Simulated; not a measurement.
## Electronic structure of C₃H₅NSSi (SMILES [SiH3]c1cncs1) in real space

Input file:

```
crystal:
  periodic: [false, false, false]
  atoms:
    - {symbol: C, position_ang: [0.526123, 0.681105, 1.046459]}
    - {symbol: C, position_ang: [1.715373, 1.044391, 1.648233]}
    - {symbol: C, position_ang: [1.037644, -0.329917, 3.222432]}
    - {symbol: "N", position_ang: [1.992671, 0.475364, 2.862226]}
    - {symbol: S, position_ang: [-0.282771, -0.451481, 2.091604]}
    - {symbol: Si, position_ang: [-0.145898, 1.268926, -0.596588]}
    - {symbol: H, position_ang: [-1.459111, 1.951893, -0.420224]}
    - {symbol: H, position_ang: [0.846866, 2.224207, -1.161945]}
    - {symbol: H, position_ang: [-0.335104, 0.125106, -1.533593]}
    - {symbol: H, position_ang: [2.428748, 1.747339, 1.212618]}
    - {symbol: H, position_ang: [1.030548, -0.901306, 4.153701]}
basis:
  gaussian:
    orbitals: def2-SVPD
hamiltonian:
  xc: pbe0
output:
  forces: true
  orbitals: {seedname: orbitals}
```

Run with:

```sh
dft run input.yaml --threads 2 --pin off --max-ram 5220MiB --events-out events.jsonl --progress --plain --runs-dir runs
```

Geometry: B3LYP-D3(BJ)/def2-SVP.

All numbers below come from isolated molecule in a Gaussian basis; Kohn-Sham density functional theory, functional PBE0.

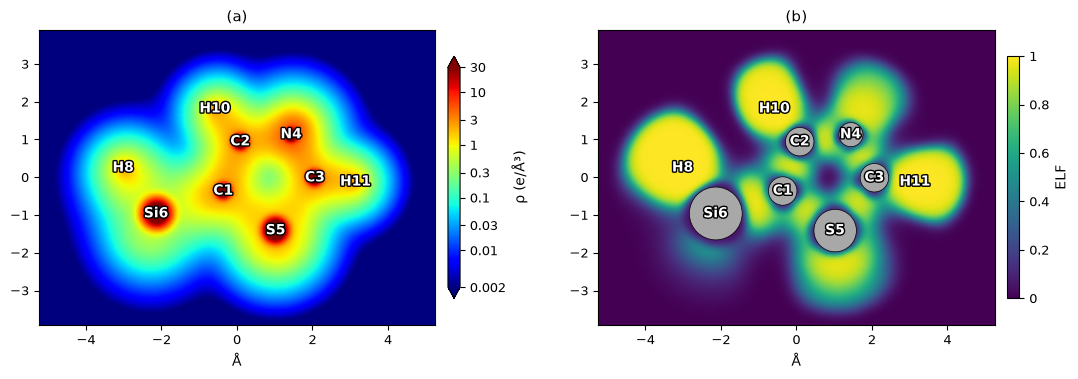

Figure 1. (a) electron density; (b) electron localisation function on the plane of atoms S5, C3 and H11. Grey discs cover the atomic cores in the ELF map.

### Read the bonding off the picture.

- The section cuts through C, N, S, Si and H sites.
- C–N (1.30 Å): ρ is about 2.6 e/Å³ halfway; the ELF peaks at about 0.90 between the atoms, as expected for a covalent bond.
- C–C (1.38 Å): the density is about 2.1 e/Å³ at the midpoint; the ELF peaks at about 0.95 between the atoms; localised, covalent bonding.
- C–S (1.74 Å): ρ is about 1.4 e/Å³ halfway; the ELF peaks at about 0.90 between the atoms (a covalent bond).
- C–Si (1.87 Å): the density is about 0.94 e/Å³ at the midpoint; the ELF peaks at about 0.95 between the atoms: a shared electron pair.
- C–H (1.09 Å): ρ is about 2 e/Å³ halfway; the ELF climbs to about 1 towards the hydrogen, as it does in any bond to H; a covalent bond by its length.
- The ELF also peaks beside S5 and N4, away from the bonds: lone-pair regions.

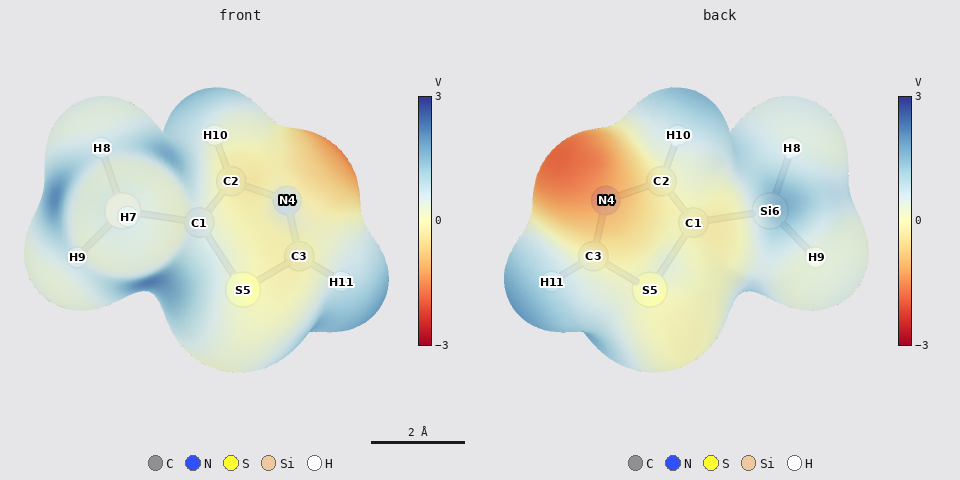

Figure 2. The electrostatic potential painted on the density surface at 0.004 e/bohr³, seen from the front and from behind; the colour scale runs from red (negative) to blue (positive).

### Where is the surface potential most negative and most positive?

The most negative region (about −1.9 V, or −44 kcal/mol for a unit charge) lies over N4, the most positive (about +2.2 V, or +51 kcal/mol for a unit charge) over Si6. N4 is a likely acceptor of a hydrogen bond.

### How polar is the molecule by this calculation?

Its dipole moment is 1.12 D.

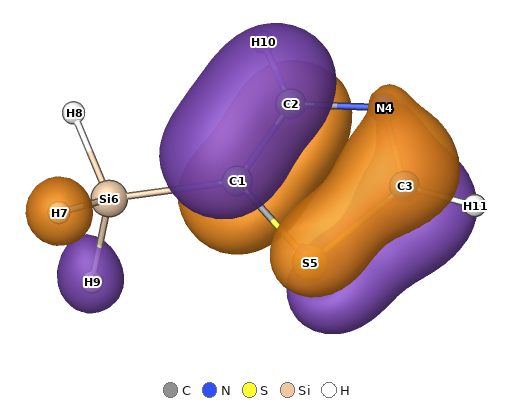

Figure 3. The HOMO at ±0.1 Å⁻³ᐟ² (orange and purple are the two phases), seen at a tilt.

### Where does this orbital lie, and at what energy?

By Hirshfeld shares it lies mainly on C1 (about 25 %), C2 (about 25 %), C3 (about 20 %) and S5 (about 15 %). Its energy is −7.49 eV.

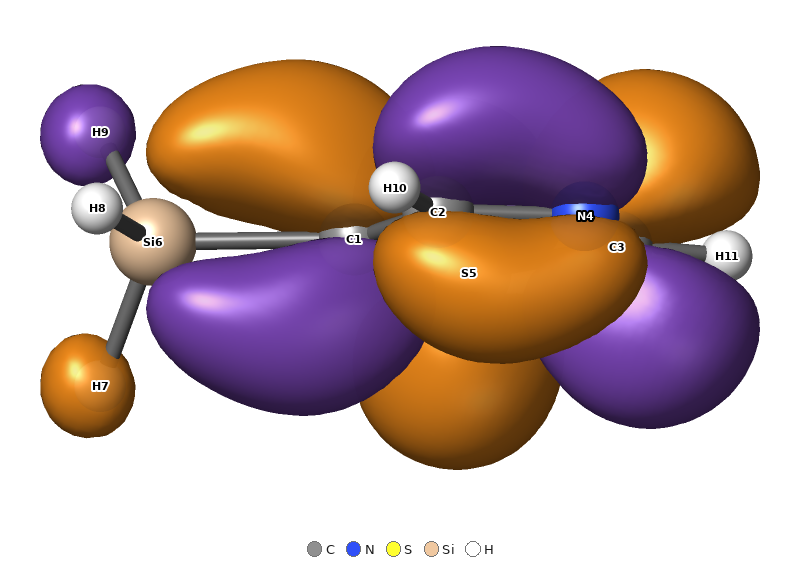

Figure 4. The LUMO at ±0.08 Å⁻³ᐟ² (orange and purple are the two phases), seen from one side.

### What is the character of this orbital?

By Hirshfeld shares it lies mainly on C3 (about 25 %), S5 (about 20 %), C1 (about 15 %), C2 (about 10 %), N4 (about 10 %) and Si6 (about 5 %). Its energy is −1.32 eV.

The run behind this (11 atoms in its input) needed 3.9 s of wall time on 2 threads of Intel Xeon 6975P-C (Granite Rapids). The host was shared with other jobs. The program was a development build.
